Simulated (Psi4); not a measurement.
## GeH$_{3}$S: single-point calculation (part 1 of 2)

- system: GeH$_{3}$S, multiplicity 2, SMILES [SH][GeH2]
- method: SCS-MP2/cc-pVTZ-DK, UHF, sfX2C (Psi4 1.11)

The geometry comes from this level: PBE0-D4/def2-TZVP.

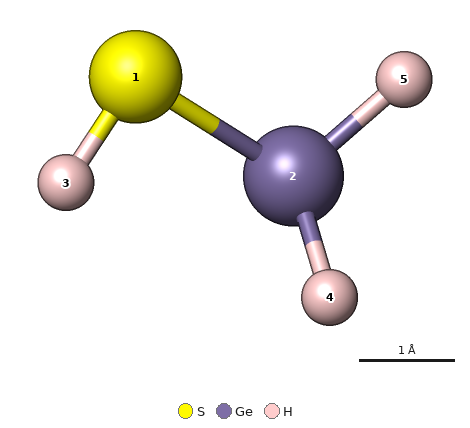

The input geometry (ball-and-stick view, seen at a tilt; atoms are numbered from 1 in the order of the input). Sticks mark near contacts.

Input file (geh3s.py):
```python
import psi4

psi4.set_memory(1600000000)
psi4.set_num_threads(1)
psi4.set_output_file('geh3s.out', False)

with open('geh3s.xyz') as f:
    atoms = ''.join(f.readlines()[2:])
geom = psi4.geometry('0 2\n' + atoms + '')

options = {'reference': 'uhf', 'scf_type': 'pk', 'freeze_core': True, 'mp2_type': 'df', 'soscf': True, 'damping_percentage': 10, 'scf_initial_accelerator': 'adiis', 'maxiter': 50, 'relativistic': 'x2c'}
psi4.set_options(options)

result = psi4.energy("scs-mp2/cc-pVTZ-DK")
print('E =', round(result, 9))
for k, v in sorted(psi4.core.scalar_variables().items()):
    print(f'{k:45s} {v:18.10f}')
```

File geh3s.xyz:
```
5
GeH3S
S      1.138600    -0.803200     0.659500
Ge    -0.389500     0.679300     0.030100
H      0.246200    -1.778900     0.894600
H     -1.364100     0.019600    -0.978800
H      0.418600     1.809400    -0.646900
```

Launched with:
```bash
python geh3s.py
```

Output:
```
Psi4 1.11 release

Relativistic analytic gradients are not implemented yet, re-routing to finite differences.

   => Loading Basis Set <=

    Name: CC-PVTZ-DK
    Role: ORBITAL
    Keyword: BASIS

         ---------------------------------------------------------
                                   SCF
                              UHF Reference
                        1 Threads,   1525 MiB Core
         ---------------------------------------------------------

  ==> Geometry <==

    Molecular point group: c1
    Full point group: C1

    Geometry (in Angstrom), charge = 0, multiplicity = 2:

       Center              X                  Y                   Z               Mass
    ------------   -----------------  -----------------  -----------------  -----------------
         S            1.075190734641    -1.028924568365     0.452242687501    31.972071174400
         GE          -0.452909265359     0.453575431635    -0.177157312499    73.921177761000
         H            0.182790734641    -2.004624568365     0.687342687501     1.007825032230
         H           -1.427509265359    -0.206124568365    -1.186057312499     1.007825032230
         H            0.355190734641     1.583675431635    -0.854157312499     1.007825032230

  Running in c1 symmetry.

  Rotational constants: A =      2.76261  B =      0.14462  C =      0.14008 [cm^-1]
  Rotational constants: A =  82820.83511  B =   4335.70819  C =   4199.49424 [MHz]
  Nuclear repulsion =  162.595028682439732

  Charge       = 0
  Multiplicity = 2
  Electrons    = 51
  Nalpha       = 26
  Nbeta        = 25

  ==> Algorithm <==

  SCF Algorithm Type is PK.
  DIIS enabled.
  MOM disabled.
  Fractional occupation disabled.
  Guess Type is SAD.
  Energy threshold   = 1.00e-08
  Density threshold  = 1.00e-08
  Integral threshold = 1.00e-12

  ==> Primary Basis <==

  Basis Set: CC-PVTZ-DK
    Blend: CC-PVTZ-DK
    Number of shells: 45
    Number of basis functions: 119
    Number of Cartesian functions: 133
    Spherical Harmonics?: true
    Max angular momentum: 3

   => Loading Basis Set <=

    Name: (CC-PVTZ-DK AUX)
    Role: DECON
    Keyword: BASIS_RELATIVISTIC

  ==> Integral Setup <==

  Using in-core PK algorithm.
   Calculation information:
      Number of atoms:                   5
      Number of AO shells:              45
      Number of primitives:            203
      Number of atomic orbitals:       133
      Number of basis functions:       119

      Integral cutoff                 1.00e-12
      Number of threads:                 1

  Performing in-core PK
  Using 50986740 doubles for integral storage.
  We computed 524254 shell quartets total.
  Whereas there are 536130 unique shell quartets.

  ==> DiskJK: Disk-Based J/K Matrices <==

    J tasked:                  Yes
    K tasked:                  Yes
    wK tasked:                  No
    Memory [MiB]:             1144
    Schwarz Cutoff:          1E-12

 OEINTS: Using relativistic (X2C) overlap, kinetic, and potential integrals.
         ------------------------------------------------------------
         Spin-Free X2C Integrals at the One-Electron Level (SFX2C-1e)
         ------------------------------------------------------------

  ==> X2C Options <==

    Computational Basis: CC-PVTZ-DK
    X2C Basis: (CC-PVTZ-DK AUX)
    The X2C Hamiltonian will be computed in the X2C Basis

    Comparing only 119 out of 218 elements of H_Dirac

    The 1-norm of |H_X2C - H_Dirac| is: 492.998980782024

    WARNING: The X2C and Dirac Hamiltonians have substatially different eigenvalues!
             This is probably caused by the recontraction of the basis set.

  Minimum eigenvalue in the overlap matrix is 2.9408682903E-03.
  Reciprocal condition number of the overlap matrix is 6.0542730709E-04.
    Using symmetric orthogonalization.

  ==> Pre-Iterations <==

  SCF Guess: Superposition of Atomic Densities via on-the-fly atomic UHF (no occupation information).

   -------------------------
    Irrep   Nso     Nmo
   -------------------------
     A        119     119
   -------------------------
    Total     119     119
   -------------------------

  ==> Iterations <==

                        Total Energy        Delta E     RMS |[F,P]|

   @UHF iter SAD: -2493.13743058971249   -2.49314e+03   0.00000e+00
   @UHF iter   1: -2496.14676823978880   -3.00934e+00   1.76118e-02 DIIS/ADIIS
   @UHF iter   2: -2496.82024724167650   -6.73479e-01   1.48827e-02 DIIS/ADIIS/DAMP=10%
   @UHF iter   3: -2496.06981272598023    7.50435e-01   9.90827e-04 DIIS/ADIIS/DAMP=10%
   @UHF iter   4: -2497.38119934597762   -1.31139e+00   5.75754e-04 SOSCF, nmicro=5/DAMP=10%
   @UHF iter   5: -2497.42163580835995   -4.04365e-02   6.73149e-05 SOSCF, nmicro=5/DAMP=10%
   @UHF iter   6: -2497.46753197118005   -4.58962e-02   1.26887e-05 SOSCF, nmicro=5/DAMP=10%
   @UHF iter   7: -2497.47166812891737   -4.13616e-03   1.79084e-06 SOSCF, nmicro=5/DAMP=10%
   @UHF iter   8: -2497.47141738618711    2.50743e-04   2.01956e-07 SOSCF, nmicro=5/DAMP=10%
   @UHF iter   9: -2497.47140942501755    7.96117e-06   2.28476e-08 SOSCF, nmicro=5/DAMP=10%
   @UHF iter  10: -2497.47140512204032    4.30298e-06   2.52891e-09 SOSCF, nmicro=5/DAMP=10%
   @UHF iter  11: -2497.47140481511360    3.06927e-07   2.77359e-10 SOSCF, nmicro=5/DAMP=10%
   @UHF iter  12: -2497.47140475645210    5.86615e-08   3.03862e-11 SOSCF, nmicro=2/DAMP=10%
   @UHF iter  13: -2497.47140475188507    4.56703e-09   4.06454e-12 SOSCF, nmicro=conv/DAMP=10%
  Energy and wave function converged.

  ==> Post-Iterations <==

   @Spin Contamination Metric:   8.274925631E-03
   @S^2 Expected:                7.500000000E-01
   @S^2 Observed:                7.582749256E-01
   @S   Expected:                5.000000000E-01
   @S   Observed:                5.000000000E-01

    Orbital Energies [Eh]
    ---------------------

    Alpha Occupied:

       1A   -410.828283     2A    -92.245845     3A    -53.441454
       4A    -46.537079     5A    -46.534912     6A    -46.534330
       7A     -9.009483     8A     -7.418409     9A     -6.641920
      10A     -6.640022    11A     -6.638609    12A     -5.230686
      13A     -5.225054    14A     -5.223504    15A     -1.619691
      16A     -1.618604    17A     -1.616783    18A     -1.614891
      19A     -1.613673    20A     -0.973884    21A     -0.726654
      22A     -0.551046    23A     -0.483320    24A     -0.455765
      25A     -0.405877    26A     -0.322689

    Alpha Virtual:

      27A      0.100897    28A      0.130276    29A      0.143494
      30A      0.171418    31A      0.244473    32A      0.261466
      33A      0.273592    34A      0.282675    35A      0.319657
      36A      0.343629    37A      0.358858    38A      0.365894
      39A      0.410643    40A      0.442348    41A      0.467557
      42A      0.499592    43A      0.514922    44A      0.546973
      45A      0.637542    46A      0.651448    47A      0.675003
      48A      0.705560    49A      0.733760    50A      0.837765
      51A      0.861865    52A      0.957306    53A      0.977926
      54A      1.019155    55A      1.048764    56A      1.083490
      57A      1.134856    58A      1.216637    59A      1.257761
      60A      1.277389    61A      1.348821    62A      1.361484
      63A      1.378253    64A      1.414695    65A      1.422700
      66A      1.447649    67A      1.456931    68A      1.496129
      69A      1.515651    70A      1.541602    71A      1.659463
      72A      1.732427    73A      1.759620    74A      1.838517
      75A      1.888297    76A      1.909300    77A      1.930042
      78A      1.969871    79A      2.014273    80A      2.025760
      81A      2.048515    82A      2.129298    83A      2.173319
      84A      2.197811    85A      2.271310    86A      2.300594
      87A      2.360328    88A      2.408467    89A      2.511796
      90A      2.787274    91A      2.887883    92A      3.059087
      93A      3.074140    94A      3.477706    95A      3.514881
      96A      3.548115    97A      3.559340    98A      3.582274
      99A      3.619949   100A      3.655904   101A      3.789851
     102A      3.851787   103A      3.862455   104A      3.899930
     105A      3.965930   106A      4.066053   107A      4.111424
     108A      4.177905   109A      4.196433   110A      4.245863
     111A      4.271701   112A      4.293881   113A      4.355211
     114A      4.361668   115A      4.399914   116A      4.640456
     117A      4.941709   118A      4.972685   119A      5.815520

    Beta Occupied:

       1A   -410.825961     2A    -92.244555     3A    -53.440064
       4A    -46.534668     5A    -46.534075     6A    -46.533278
       7A     -9.008061     8A     -7.413145     9A     -6.639508
      10A     -6.638672    11A     -6.635401    12A     -5.224562
      13A     -5.223273    14A     -5.218730    15A     -1.617752
      16A     -1.615711    17A     -1.614389    18A     -1.612645
      19A     -1.611676    20A     -0.963109    21A     -0.681586
      22A     -0.544598    23A     -0.466945    24A     -0.432219
      25A     -0.380328

    Beta Virtual:

      26A      0.024575    27A      0.113254    28A      0.137553
      29A      0.166277    30A      0.181658    31A      0.255109
      32A      0.268652    33A      0.292871    34A      0.312241
      35A      0.333703    36A      0.350756    37A      0.378958
      38A      0.391320    39A      0.426750    40A      0.459710
      41A      0.478732    42A      0.512660    43A      0.532773
      44A      0.556248    45A      0.645346    46A      0.657434
      47A      0.691284    48A      0.720914    49A      0.744251
      50A      0.845281    51A      0.871692    52A      0.963480
      53A      0.988403    54A      1.030558    55A      1.053581
      56A      1.090364    57A      1.145146    58A      1.225679
      59A      1.273540    60A      1.296978    61A      1.367086
      62A      1.376566    63A      1.404058    64A      1.425235
      65A      1.439192    66A      1.456090    67A      1.478126
      68A      1.505420    69A      1.534807    70A      1.557279
      71A      1.679224    72A      1.755585    73A      1.766068
      74A      1.842423    75A      1.893397    76A      1.913216
      77A      1.934917    78A      1.975681    79A      2.021473
      80A      2.032078    81A      2.055638    82A      2.132341
      83A      2.177230    84A      2.201881    85A      2.275551
      86A      2.306980    87A      2.364089    88A      2.415780
      89A      2.519589    90A      2.788263    91A      2.888675
      92A      3.067078    93A      3.079512    94A      3.481773
      95A      3.519685    96A      3.551903    97A      3.563532
      98A      3.582862    99A      3.622959   100A      3.659595
     101A      3.795206   102A      3.855520   103A      3.868569
     104A      3.903661   105A      3.966330   106A      4.067234
     107A      4.116630   108A      4.183881   109A      4.200369
     110A      4.251560   111A      4.274159   112A      4.294461
     113A      4.356898   114A      4.366268   115A      4.404326
     116A      4.641269   117A      4.945689   118A      4.977461
     119A      5.816792

    Final Occupation by Irrep:
              A
    DOCC [    25 ]
    SOCC [     1 ]
    NA   [    26 ]
    NB   [    25 ]

  @UHF Final Energy: -2497.47140475188507

   => Energetics <=

    Nuclear Repulsion Energy =            162.5950286824397324
    One-Electron Energy =               -3800.3254891115120699
    Two-Electron Energy =                1140.2590556771874617
    Total Energy =                      -2497.4714047518850748

  UHF NO Occupations:
  HONO-2 :   24  A 1.9992397
  HONO-1 :   25  A 1.9972817
  HONO-0 :   26  A 1.0000000
  LUNO+0 :   27  A 0.0027183
  LUNO+1 :   28  A 0.0007603
  LUNO+2 :   29  A 0.0002891
  LUNO+3 :   30  A 0.0002173

Computation Completed

Properties will be evaluated at   0.000000,   0.000000,   0.000000 [a0]
```

Timing: the Psi4 run behind this (5 atoms in its input) took 2 min on one thread of Intel Xeon Platinum 8488C (Sapphire Rapids). The host was shared, so the time is rough.
